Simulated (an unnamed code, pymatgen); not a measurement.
# An unknown phase: cell and symmetry from its lines

Radiation: Cu Kα (mean) X-rays, λ = 1.54184 Å. One phase. Its formula is NaCu2Se2. Its calculated density is 5.42 g/cm³.

Simulated with pymatgen: kinematic powder X-ray diffraction, neutral independent atoms without anomalous dispersion, Lorentz-polarisation factor of an unpolarised beam without monochromator; isotropic B of 0.94 Å² (Se), 1.25 Å² (Cu) and 1.4 Å² (Na). Listed are lines of intensity 0.1 or more between 0° and 80°, the first 20.

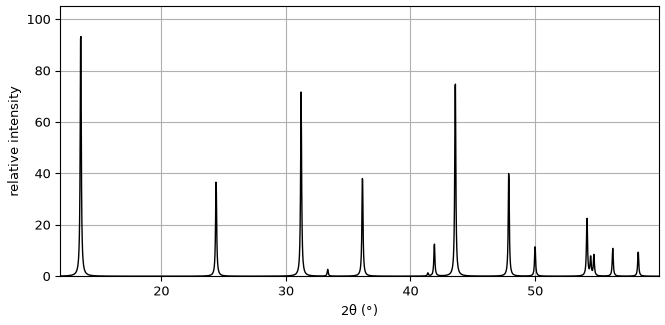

```csv
2θ (°),d (Å),I
13.533,6.5432,100.0
24.398,3.6484,39.1
31.221,2.8648,71.7
33.351,2.6866,1.3
33.358,2.6860,1.3
36.142,2.4852,20.5
36.149,2.4848,20.5
41.398,2.1811,1.2
41.916,2.1553,12.9
43.592,2.0762,40.1
43.598,2.0760,40.1
47.890,1.8995,41.8
49.999,1.8242,11.9
54.165,1.6933,11.9
54.170,1.6932,11.9
54.456,1.6850,3.8
54.466,1.6847,3.8
54.722,1.6774,8.3
56.234,1.6358,10.8
58.278,1.5832,10.0
```

**Task.** Index the lines, give the cell and say what the absences tell of the space group.

The lines index on orthorhombic axes, where 1/d² = h²/a² + k²/b² + l²/c². Least squares over the listed lines gives 1/a² = 0.034652, 1/b² = 0.034637 and 1/c² = 0.005839 Å⁻².

| 2θ (°) | 1/d² obs | hkl | 1/d² calc |
| --- | --- | --- | --- |
| 13.533 | 0.02336 | 002 | 0.02336 |
| 24.398 | 0.07513 | 111 | 0.07513 |
| 31.221 | 0.12184 | 113 | 0.12184 |
| 33.351 | 0.13855 | 020 | 0.13855 |
| 33.358 | 0.13860 | 200 | 0.13861 |
| 36.142 | 0.16190 | 022 | 0.16191 |
| 36.149 | 0.16196 | 202 | 0.16196 |
| 41.398 | 0.21021 | 006 | 0.21021 |
| 41.916 | 0.21527 | 115 | 0.21527 |
| 43.592 | 0.23197 | 024 | 0.23198 |
| 43.598 | 0.23203 | 204 | 0.23203 |
| 47.890 | 0.27716 | 220 | 0.27716 |
| 49.999 | 0.30051 | 222 | 0.30051 |
| 54.165 | 0.34876 | 026 | 0.34876 |
| 54.170 | 0.34882 | 206 | 0.34882 |
| 54.456 | 0.35223 | 131 | 0.35223 |
| 54.466 | 0.35235 | 311 | 0.35234 |
| 54.722 | 0.35541 | 117 | 0.35541 |
| 56.234 | 0.37370 | 008 | 0.37371 |
| 58.278 | 0.39895 | 133 | 0.39894 |

Cell: a = 5.3720 Å, b = 5.3731 Å, c = 13.0865 Å; volume 377.7 Å³. The axes may be named in another order, which changes the symbols below.

All indices obey h, k, l all odd or all even, so the lattice is face-centred (F). The space group sets no further condition on zones or rows. Absences alone leave F222, F2mm, Fm2m, Fmm2 and Fmmm; intensities must choose among them.

Z = ρV/(1.6605 M) = 5.42 × 377.7/(1.6605 × 308.00) = 4.00, so Z = 4.

The structure behind the pattern is NaCu₂Se₂ in Fmmm (no. 69):

| site | atom | x | y | z |
| --- | --- | --- | --- | --- |
| 8i | Se | 1/2 | 0 | 0.3661 |
| 8f | Cu | 3/4 | 1/4 | 1/4 |
| 4b | Na | 1/2 | 0 | 0 |

A made-up structure: cell and coordinates come from a PBEsol relaxation of a made-up starting structure.

Wall times of the underlying runs (NaCu2Se2), all on 4 threads of Arm Neoverse V2, shared host:

| program | run | level | atoms | k-mesh | cutoff | wall time |
| --- | --- | --- | --- | --- | --- | --- |
| pymatgen | X-ray powder pattern | – | – | – | – | 1.1 s |
| unnamed code | cell relaxation | PBEsol, spin-polarised | 5 | 7×7×7 | 420 eV | 56 s |

[Logs are printed without paths, hosts, clocks, repeated set-up lines and the standing remarks that a program may print on its own settings, such as how far it seeks lower states.]

[A formula made up here can match a known compound.]
